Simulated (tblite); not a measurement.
**Molecular dynamics of Si₄H₁₀ (part 1 of 3)**

The run: molecular dynamics of Si₄H₁₀, SMILES [SiH3][SiH]([SiH3])[SiH3]. Method and program: GFN2-xTB Langevin dynamics, gas phase (tblite 0.8.0).

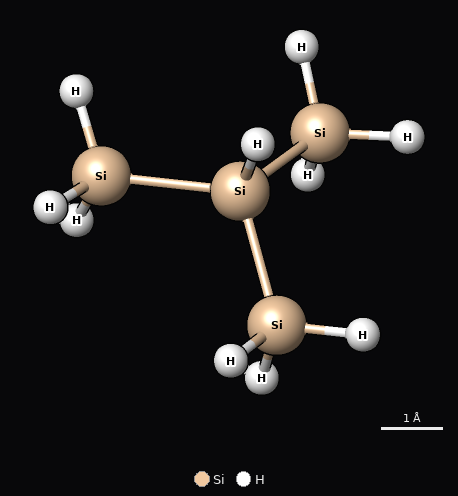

Fig. 1: The structure as given in the input (ball-and-stick view, seen at a tilt).

### Summary

- outcome: finished
- mean temperature over the second half: 512 K
- trajectory: 41 frames kept, 1000 fs
- hardware: 1 CPU thread, shared host
- wall time: 39 s
- peak memory: 0.18 GiB

### The input
```
{"job": {"kind": "md", "xc": "GFN2-xTB", "basis": "xTB", "temperature": 600, "steps": 2000, "every": 50}, "charge": 0, "multiplicity": 1}
Si    -0.006526     2.112492    -0.891390
Si     0.050236     0.161731     0.376984
Si     1.921150    -1.149734    -0.068052
Si    -1.939717    -1.041277     0.273285
H      1.203363     2.927926    -0.762264
H     -0.140527     1.800863    -2.317081
H     -1.128677     2.991797    -0.554996
H      0.187581     0.598526     1.788818
H      3.186652    -0.428626     0.087358
H      1.894769    -1.642746    -1.448045
H      2.018789    -2.332587     0.790470
H     -1.948297    -2.221802     1.140534
H     -3.115463    -0.250816     0.645200
H     -2.184009    -1.526220    -1.087965
```

The first line tells a small driver script what to run in tblite; the rest is the geometry in Å.

Run as:
```bash
OMP_NUM_THREADS=1 python <driver script> task.json out
```

### Log
```
t/fs     T/K      E/eV
    0.0   464.8   -325.77282
   25.0   379.5   -325.26773
   50.0   525.1   -324.88737
   75.0   732.5   -324.99996
  100.0   518.1   -324.84605
  125.0   498.8   -324.82277
  150.0   584.1   -324.95466
  175.0   546.5   -324.93964
  200.0   573.3   -324.80321
  225.0   727.8   -324.68099
  250.0   697.4   -324.72787
  275.0   619.3   -324.70763
  300.0   472.9   -324.53822
  325.0   469.8   -324.76930
  350.0   429.7   -324.68652
  375.0   607.0   -324.81494
  400.0   724.8   -324.96783
  425.0   512.8   -324.73707
  450.0   736.2   -325.23338
  475.0   541.1   -325.06650
  500.0   368.3   -325.03918
  525.0   463.9   -325.10737
  550.0   492.2   -325.11351
  575.0   476.1   -325.11427
  600.0   450.7   -325.00393
  625.0   530.3   -325.06852
  650.0   516.1   -325.03392
  675.0   569.4   -324.98282
  700.0   604.6   -325.03308
  725.0   503.5   -324.88424
  750.0   507.0   -324.66831
  775.0   656.5   -325.21687
  800.0   561.5   -325.14946
  825.0   536.3   -325.01019
  850.0   368.6   -324.80045
  875.0   344.1   -324.91490
  900.0   472.8   -325.07039
  925.0   499.8   -324.95455
  950.0   581.0   -324.83112
  975.0   655.1   -325.02144
 1000.0   602.2   -324.95138
```

### Trajectory as extended XYZ (Å, eV, eV/Å), 41 frames, from step=0 to step=40
```
14
Properties=species:S:1:pos:R:3:forces:R:3 step=0 time_fs=0.0 energy=-325.77282 temperature=464.8
Si   -0.0065    2.1125   -0.8914   -0.0005   0.0010  -0.0027
Si    0.0502    0.1617    0.3770    0.0030  -0.0004  -0.0001
Si    1.9212   -1.1497   -0.0681    0.0011  -0.0003  -0.0001
Si   -1.9397   -1.0413    0.2733    0.0023   0.0023  -0.0005
H     1.2034    2.9279   -0.7623    0.0019  -0.0006   0.0031
H    -0.1405    1.8009   -2.3171   -0.0017  -0.0009  -0.0012
H    -1.1287    2.9918   -0.5550   -0.0009   0.0000   0.0004
H     0.1876    0.5985    1.7888   -0.0002   0.0005  -0.0004
H     3.1867   -0.4286    0.0874   -0.0001   0.0012  -0.0012
H     1.8948   -1.6427   -1.4480   -0.0001   0.0005   0.0030
H     2.0188   -2.3326    0.7905   -0.0014  -0.0008  -0.0013
H    -1.9483   -2.2218    1.1405   -0.0029   0.0007  -0.0025
H    -3.1155   -0.2508    0.6452   -0.0011  -0.0015   0.0015
H    -2.1840   -1.5262   -1.0880    0.0005  -0.0017   0.0020
14
Properties=species:S:1:pos:R:3:forces:R:3 step=1 time_fs=25.0 energy=-325.26773 temperature=379.5
Si   -0.0464    2.0499   -0.8908    0.8808  -0.0806   0.2894
Si   -0.0274    0.1018    0.3661    0.4167   0.5536   0.7547
Si    1.9514   -1.0228   -0.0953   -0.4495  -1.4014   0.4103
Si   -2.0248   -1.0119    0.3568    0.3780  -2.0993  -0.0158
H     1.0897    2.9829   -0.6787   -0.1090  -0.2984  -0.0457
H     0.0854    1.5167   -2.2267   -0.0666   0.1419  -0.5600
H    -1.1560    2.9315   -0.7358   -0.7445   0.3401  -0.0534
H    -0.0771    0.5938    1.7577    0.2373   0.0888   0.2576
H     3.3010   -0.5061   -0.2262    0.0388   0.3176  -0.1237
H     1.3955   -1.4801   -1.3988    0.6140  -0.1822  -0.0051
H     2.2289   -2.2908    0.7661   -0.3364   0.8918  -0.6181
H    -2.2730   -2.1823    1.3450    0.3116   0.8168  -0.6918
H    -3.0913   -0.1366    0.6302   -1.0383   0.8281   0.1553
H    -2.1856   -1.6081   -0.9917   -0.1327   0.0832   0.2462
14
Properties=species:S:1:pos:R:3:forces:R:3 step=2 time_fs=50.0 energy=-324.88737 temperature=525.1
Si   -0.1477    2.0256   -0.9751   -1.8674  -0.3013  -0.1030
Si   -0.0875    0.1689    0.4918   -0.1905   0.1591  -0.2562
Si    1.8641   -1.0039   -0.1422   -0.2264  -0.3567   0.0824
Si   -2.1319   -1.0369    0.3666   -0.6409   0.7965   0.0086
H     1.2323    2.4043   -0.8682    0.3433   0.7300  -0.1844
H    -0.5330    1.7967   -2.4080    0.4876  -0.1289   0.4371
H    -1.3739    2.9271   -0.6913    1.1537  -0.2570   0.1200
H     0.3250    0.7484    1.9029   -0.4572  -0.4631  -0.8179
H     2.6835    0.1958   -0.3406    0.4828  -0.1394   0.2867
H     2.1856   -1.7241   -1.3921   -0.3671   0.0785   0.0236
H     2.1883   -2.0840    0.8405    0.1533   0.5580  -0.1323
H    -1.9931   -1.7791    1.5849   -0.1805  -0.5252   0.5845
H    -3.4581   -0.2613    0.5068    0.9780  -0.3534  -0.0799
H    -2.5018   -2.0184   -0.6724    0.3313   0.2029   0.0309
14
Properties=species:S:1:pos:R:3:forces:R:3 step=3 time_fs=75.0 energy=-324.99996 temperature=732.5
Si   -0.1254    2.0609   -1.0062    0.5799   0.7931  -0.5523
Si   -0.1034    0.2592    0.4788   -0.6399  -0.5121  -0.2491
Si    1.7266   -0.9880   -0.1426    1.0488   0.0810   1.5542
Si   -2.0745   -1.0696    0.3854   -0.3528   0.7716   0.4914
H     0.9685    2.9772   -1.6589   -0.4011  -1.1235   0.3810
H    -0.7915    1.3791   -2.1611    0.0995   0.4393   0.2389
H    -0.7696    3.2338   -0.4258   -0.5840  -0.0662   0.1200
H    -0.0040    0.3708    1.9492    0.2101   0.3831   0.0076
H     2.7710    0.0450   -0.0193    0.1250   0.1101  -0.6193
H     1.8844   -1.8531   -1.2742   -0.0620  -0.1064  -0.5163
H     2.3444   -1.7736    0.9772   -0.5380  -0.1391  -0.2916
H    -2.4564   -1.4371    1.8137    0.0333   0.1510  -0.9274
H    -3.2299   -0.4083   -0.3405    0.5431  -0.3806   0.4982
H    -1.7594   -2.2719   -0.3512   -0.0620  -0.4012  -0.1354
14
Properties=species:S:1:pos:R:3:forces:R:3 step=4 time_fs=100.0 energy=-324.84605 temperature=518.1
Si   -0.1300    2.0527   -1.0692   -1.7555  -0.2841   1.2014
Si   -0.1441    0.3012    0.4490    0.6129   0.8215   1.0087
Si    1.7130   -0.9578   -0.0768   -1.3612  -1.5790  -0.3866
Si   -2.0054   -1.0611    0.3708    0.1654  -0.6017   1.2126
H     1.0979    1.8006   -1.6244    2.1434   0.0629  -1.3002
H    -1.1888    1.7145   -1.9571   -0.6149  -0.1781  -0.8860
H    -0.4233    3.4313   -0.8053    0.1643   0.5620   0.2582
H     0.3127    1.0911    1.6387   -0.3781  -0.2958   0.2698
H     3.0340   -0.6381   -0.5235    0.5944   0.1855   0.1696
H     1.0247   -1.2511   -1.4148    0.6122  -0.3193   0.3046
H     1.6687   -2.2977    0.7224    0.2922   1.0227  -0.6359
H    -3.0068   -0.8566    1.4462    0.1814   0.0230  -0.2401
H    -2.5598   -0.6528   -0.8730   -0.5936   0.0023  -0.8379
H    -1.7253   -2.5333    0.4211   -0.0628   0.5782  -0.1382
14
Properties=species:S:1:pos:R:3:forces:R:3 step=5 time_fs=125.0 energy=-324.82277 temperature=498.8
Si   -0.1370    1.9554   -1.1778    1.6757   0.4319  -1.0295
Si   -0.1068    0.4131    0.5886   -0.1877  -1.1536  -1.1708
Si    1.6032   -1.0823   -0.1519    0.6531   0.6395  -0.1366
Si   -1.9332   -1.0336    0.4047    0.0413  -0.9973  -0.5026
H     1.2208    1.5782   -2.0476   -1.1796   0.2892   0.9565
H    -1.0165    2.0919   -2.3901    0.0021  -0.0354   0.8626
H     0.2136    3.3154   -0.6242   -0.3524  -0.4722  -0.3424
H    -0.2622    0.7936    2.0002    0.3231   0.2887   0.0771
H     2.8912   -0.2833   -0.1154   -0.5042  -0.5967   0.1383
H     1.5975   -1.6382   -1.5261   -0.2373   0.3932   0.0941
H     1.6070   -2.3590    0.5474    0.1690  -0.0125   0.4353
H    -3.0028   -0.2905    0.9794   -0.8588   0.3165   0.3903
H    -2.4238   -1.4487   -0.9337    0.2226   0.3885   0.0771
H    -2.0011   -2.4054    0.9953    0.2331   0.5202   0.1506
14
Properties=species:S:1:pos:R:3:forces:R:3 step=6 time_fs=150.0 energy=-324.95466 temperature=584.1
Si   -0.0601    1.9137   -1.2363   -2.4780  -0.6174   2.0353
Si   -0.1471    0.3575    0.5876    0.6569   0.3533  -1.3215
Si    1.4963   -1.1545   -0.1202    1.6073   0.3502   1.6715
Si   -1.9327   -1.0274    0.3088   -1.2621  -0.1289  -0.1791
H     0.9807    1.7436   -2.1067    1.6703  -0.6338  -1.8281
H    -1.4614    1.8841   -1.7692    0.6436   0.0636  -0.1360
H     0.1891    3.2334   -0.7962   -0.0075   1.1721   0.4352
H     0.1047    0.9955    1.8937   -0.0676  -0.1435  -0.0621
H     2.8033   -0.4418    0.0756   -0.3142   0.1072  -0.3801
H     1.5111   -1.5533   -1.4985   -0.1782  -0.2696  -0.4149
H     1.9627   -2.2491    0.7994   -0.6793   0.0023  -0.4846
H    -3.3166   -0.4405    0.1042    0.7249  -0.3063   0.0909
H    -1.7695   -2.0704   -0.7590   -0.0232   0.4450   0.3924
H    -1.9275   -1.6969    1.5979   -0.2930  -0.3942   0.1811
14
Properties=species:S:1:pos:R:3:forces:R:3 step=7 time_fs=175.0 energy=-324.93964 temperature=546.5
Si   -0.0144    1.8640   -1.2043   -0.1447   1.2372  -2.0872
Si   -0.0703    0.3647    0.4458   -0.3901  -0.1160   1.5112
Si    1.5682   -1.1962    0.0288   -1.2518  -0.2718  -1.0579
Si   -1.9914   -1.0415    0.2521   -0.3575   0.4072   0.1720
H     1.0657    1.5499   -2.2585   -0.5536   0.3558   0.7860
H    -1.2637    1.6256   -2.0440    0.5402   0.3151   0.4148
H     0.0308    3.3532   -0.8883    0.0286  -0.8949  -0.2316
H     0.1345    1.1309    1.7637   -0.2223  -0.4513  -0.4883
H     2.8612   -0.7003   -0.3640    0.4728  -0.1707   0.1736
H     0.8922   -1.6671   -1.2843    0.7622   0.1094   0.6360
H     1.2858   -2.3088    0.9221    0.5555  -0.1619   0.1303
H    -3.1491   -0.9442   -0.6815    0.3057   0.3674   0.2433
H    -1.2574   -2.1254   -0.3315    0.1276  -0.8087  -0.1870
H    -2.6367   -1.4972    1.4930    0.1274   0.0832  -0.0152
14
Properties=species:S:1:pos:R:3:forces:R:3 step=8 time_fs=200.0 energy=-324.80321 temperature=573.3
Si   -0.0093    1.8285   -1.3590    1.4414  -0.8829  -0.2328
Si   -0.0764    0.3131    0.4325   -0.5269  -1.3056  -1.6705
Si    1.6502   -1.2223    0.0562    0.6267  -0.0068   1.7228
Si   -2.0961   -1.0898    0.2322   -0.1994  -0.5768   0.6859
H     1.3362    1.4806   -2.0491   -0.6352   0.3569   0.5286
H    -0.8437    1.5337   -2.4975   -0.5955   0.0444  -0.1014
H     0.0357    3.2331   -1.0621   -0.1125   0.4749   0.0579
H    -0.0381    0.8474    1.7433    0.1234   0.5569   1.0828
H     3.1168   -1.1879   -0.0639   -0.0890   0.5851  -0.3310
H     1.2815   -2.2680   -0.8008   -0.5254  -0.7680  -1.4110
H     1.7139   -2.1171    1.2381   -0.2119   0.2527   0.3404
H    -2.6847   -0.4082   -0.9689   -0.1020  -0.5103   0.4152
H    -2.1324   -2.6536    0.1453    0.3725   1.2632  -0.3840
H    -3.0350   -1.1178    1.4419    0.4339   0.5163  -0.7028
14
Properties=species:S:1:pos:R:3:forces:R:3 step=9 time_fs=225.0 energy=-324.68099 temperature=727.8
Si    0.0979    1.7445   -1.5603   -1.8502   0.8870   0.7668
Si   -0.1559    0.1808    0.3554    0.1151   0.2067  -0.7677
Si    1.6902   -1.3420    0.1150   -0.1147  -0.0834   0.1747
Si   -2.2090   -1.0336    0.2149    0.6178   2.4362   0.1658
H     1.4322    1.7165   -2.0956    0.2880  -0.1832  -0.3836
H    -1.1431    1.4897   -2.4009    0.8537  -0.2728   0.0834
H    -0.2048    3.2918   -1.5190    0.4697  -1.0798   0.2959
H     0.0881    1.0757    1.5805   -0.2228  -0.5590  -0.4808
H     2.5972   -0.2427   -0.2172    0.5240  -0.2300  -0.0028
H     1.7907   -2.3122   -1.1161   -0.1686   0.6802   1.2517
H     2.1267   -1.9472    1.4767   -0.2497   0.2293  -1.2144
H    -2.9596   -0.8980   -0.9936   -0.2612   0.1506  -0.8338
H    -1.9020   -2.3863    0.2351    0.2118  -1.8746   0.4484
H    -3.1023   -0.3525    1.1301   -0.2129  -0.3071   0.4963
14
Properties=species:S:1:pos:R:3:forces:R:3 step=10 time_fs=250.0 energy=-324.72787 temperature=697.4
Si    0.0724    1.5218   -1.6498    1.2142  -0.6783   0.1305
Si   -0.1702    0.0304    0.1452   -0.0821  -0.3078   0.0542
Si    1.7136   -1.3512    0.2149   -0.1317   1.2668   0.1416
Si   -2.2649   -0.8971    0.2986   -0.6329  -1.9368   0.8816
H     1.5659    1.3458   -2.2012   -1.3936   0.5128   0.5416
H    -0.7279    1.0297   -2.7811   -0.0686   0.3685   0.0919
H    -0.3045    2.7949   -1.0001    0.1897   0.0066  -0.6399
H    -0.1052    0.5757    1.4855    0.0154   0.7208   0.5386
H     2.5756   -0.2041   -0.2568    0.3054  -0.8538   0.2995
H     1.2898   -2.1009   -0.9063    0.2021  -0.9767  -0.9867
H     2.2880   -2.2601    1.2110   -0.0079   0.2985  -0.0828
H    -2.9120   -1.1956   -1.0058    0.0578   0.2169   0.3549
H    -2.1033   -2.3878    0.9488   -0.1020   1.3401  -0.6852
H    -3.2932   -0.3957    1.2817    0.4342   0.0225  -0.6399
14
Properties=species:S:1:pos:R:3:forces:R:3 step=11 time_fs=275.0 energy=-324.70763 temperature=619.3
Si    0.0598    1.3509   -1.7331   -2.1752   1.0750  -0.5135
Si   -0.2168   -0.0678    0.0207    0.0104   0.3082   0.2648
Si    1.7295   -1.3591    0.1938   -0.3516  -1.0266   0.5460
Si   -2.3857   -0.9208    0.3839    0.1196   1.1849  -0.4990
H     1.3284    1.7997   -1.9944    2.7074   0.1750  -0.5118
H    -0.5551    1.1484   -3.0202   -0.1660  -0.4857  -0.4509
H    -0.3818    2.7975   -1.6267   -0.3780  -0.5167   0.4268
H    -0.1797    1.2044    0.8451    0.1468  -0.5998   0.6051
H     3.1492   -1.1817    0.1574    0.7749   0.9818   0.0045
H     1.8872   -2.5569   -0.6862   -0.7544   0.1313   0.0942
H     1.6180   -1.8176    1.6071   -0.0635  -0.1278  -0.2222
H    -2.8942   -0.9029   -0.9971   -0.1134  -0.3025   0.0569
H    -2.6014   -2.1726    1.0482    0.0024  -0.4690   0.1921
H    -3.2151    0.1275    1.0365    0.2404  -0.3282   0.0070
14
Properties=species:S:1:pos:R:3:forces:R:3 step=12 time_fs=300.0 energy=-324.53822 temperature=472.9
Si    0.0388    1.3474   -1.9063    0.6132  -0.4360   1.4088
Si   -0.3077   -0.0770   -0.0108    0.2732  -0.5808  -0.0111
Si    1.8228   -1.3811    0.1212   -0.8446  -0.0197   0.2627
Si   -2.4991   -0.9355    0.4489    0.6982  -1.0131  -0.9071
H     1.6356    1.1569   -1.6736   -1.3549   0.7941  -0.6925
H    -0.2968    0.7077   -3.1987    0.0662   0.4123   0.2940
H    -0.6873    2.6729   -1.6277    0.7763  -0.7613  -0.5366
H    -0.0514    0.3310    1.4154   -0.1552   0.5616  -0.2392
H     3.1119   -0.5670   -0.1049   -0.8927  -0.7802   0.1995
H     1.7287   -2.6653   -0.6535    0.3382   0.6003   0.1637
H     1.6349   -1.8411    1.5519    0.5462   0.2031  -0.6174
H    -3.4233   -1.2230   -0.6894    0.3072   0.2291   0.1416
H    -2.2704   -2.3413    0.9374   -0.1996   0.6381   0.0977
H    -3.3147   -0.1198    1.3119   -0.1717   0.1523   0.4359
```

Hardware: one thread of Intel Xeon at 2.5 GHz. The machine was shared with other jobs.
